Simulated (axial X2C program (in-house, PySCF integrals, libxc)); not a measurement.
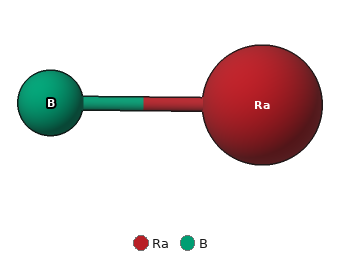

Fig. 1: The molecule at the reference distance of 2.783 Å.

Relativistic diatomic calculation for RaB⁻

- system: RaB⁻, single determinant with Ω = 1.
- method: HF, two-component X2C with atomic mean-field Coulomb and Gaunt terms, Ra dyall-acv3z, B dyall-av3z (cores contracted) (axial X2C program (in-house, PySCF integrals, libxc))

## Input
```
{"zs": [88, 5], "q": -1, "bas": ["dyall-acv3z", "dyall-av3z"], "levels": ["PBE0", "HF", "PBEsol"], "cc": true, "r0": 2.86, "thr": -2.0, "nmax": 90, "npts": 10, "nst": 2, "ntry": 6}
```

The line is the task of a batch: nuclear charges, charge, bases, the levels to run, a first guess of the distance and further settings. This report covers HF with spin-orbit coupling. The log is that of the reference distance 2.783 Å.

Hardware: 1 thread of Arm Neoverse V2, 24 GiB of memory available, shared host.

The run was one of a batch that the task file lists, launched with:
```bash
python <driver script> task.json out
```

## Log
```
two-component X2C + atomic mean field  HF
basis functions 253  fitting functions 1322  grid points 5085
iter        total energy     max residual
   1     -25017.082731468     8.84e-01
   2     -25017.118491434     6.61e-03
   3     -25017.121364099     4.63e-03
   4     -25017.122840871     4.19e-03
   5     -25017.123917956     3.74e-03
   6     -25017.125369835     2.78e-03
   7     -25017.126725961     9.76e-04
   8     -25017.127012372     8.54e-04
   9     -25017.127321782     8.01e-04
  10     -25017.127392050     8.18e-04
  11     -25017.126749076     6.90e-04
  12     -25017.126041017     7.06e-04
  13     -25017.126243609     6.27e-04
  14     -25017.126207002     5.98e-04
  15     -25017.126263783     5.37e-04
  16     -25017.126410221     3.84e-04
  17     -25017.126457705     2.59e-04
  18     -25017.126472082     2.03e-04
  19     -25017.126480658     1.81e-04
  20     -25017.126486261     1.66e-04
  21     -25017.126492651     1.07e-04
  22     -25017.126496218     8.90e-05
  23     -25017.126498427     6.15e-05
  24     -25017.126500833     4.51e-05
  25     -25017.126503484     2.33e-05
  26     -25017.126504271     2.00e-05
  27     -25017.126504581     6.42e-06
  28     -25017.126504647     4.02e-06
  29     -25017.126504664     2.81e-06
  30     -25017.126504664     2.71e-06
converged
one-electron -34192.55133086  Coulomb 9562.84164372  exact exchange -445.05948204  xc functional 0.00000000  nuclear repulsion 83.66438117  atomic mean-field constant -26.02171666
correlated 14  virtual 342  natural virtual 90  E(MP2) -0.253067646  MP2 remainder -0.023520444
iter   CCSD correlation   residual
   1     -0.251217709   1.83e-01
   2     -0.262735080   8.49e-02
   3     -0.264902905   4.26e-02
   4     -0.265410661   2.38e-02
   5     -0.265775492   1.26e-02
   6     -0.265979736   7.08e-03
   7     -0.266021061   3.16e-03
   8     -0.266038961   1.74e-03
   9     -0.266031989   1.10e-03
  10     -0.266036042   7.44e-04
  11     -0.266033993   4.94e-04
  12     -0.266038273   3.68e-04
  13     -0.266038894   2.52e-04
  14     -0.266039194   1.61e-04
  15     -0.266040218   1.01e-04
  16     -0.266040617   5.54e-05
  17     -0.266040964   2.75e-05
  18     -0.266041160   1.60e-05
  19     -0.266041190   9.63e-06
  20     -0.266041260   5.27e-06
  21     -0.266041242   2.99e-06
(T) -0.010994287518726175  T1 0.0707  D1 0.1989  max T2 0.149
```

## The points of the curve

```csv
R (Å),E (hartree),"dipole (D; origin at the first atom, positive when the second is positive)",highest filled (eV),lowest empty (eV)
2.616,−25017.120385,2.47,−0.48,1.46
2.700,−25017.124114,1.74,−0.52,1.46
2.783,−25017.126505,0.97,−0.58,1.46
2.880,−25017.127956,0.05,−0.64,1.46
2.978,−25017.128314,−0.85,−0.71,1.46
```

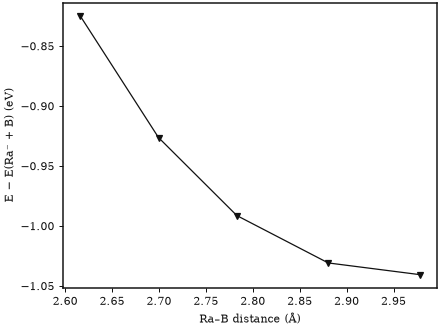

Fig. 2: Energy at 5 bond lengths, for one set of occupations held fixed; the line joins the points. The lowest point is at 2.98 Å, the end of the range, so no minimum is bracketed. The lowest point lies 1.04 eV below Ra⁻ + B.

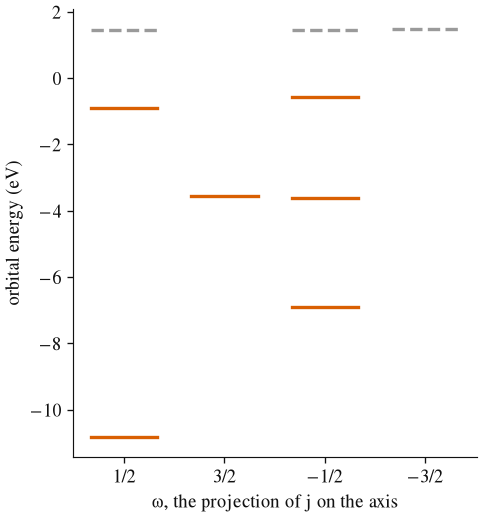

Fig. 3: Orbital energies near the frontier at 2.78 Å, filled (solid) and empty (dashed). The highest filled spinor (−1/2; 59 % Ra s, 27 % Ra p) lies at −0.58 eV, the lowest empty one (−1/2; 97 % Ra p, 2 % Ra s) at 1.46 eV.

## Summary

```tsv
quantity	value
outcome	converged
wall time	19 s
```

## Notes

Hartree–Fock lacks correlation, so it usually binds too weakly. Caveats: 5 of the 10 points asked for were kept.
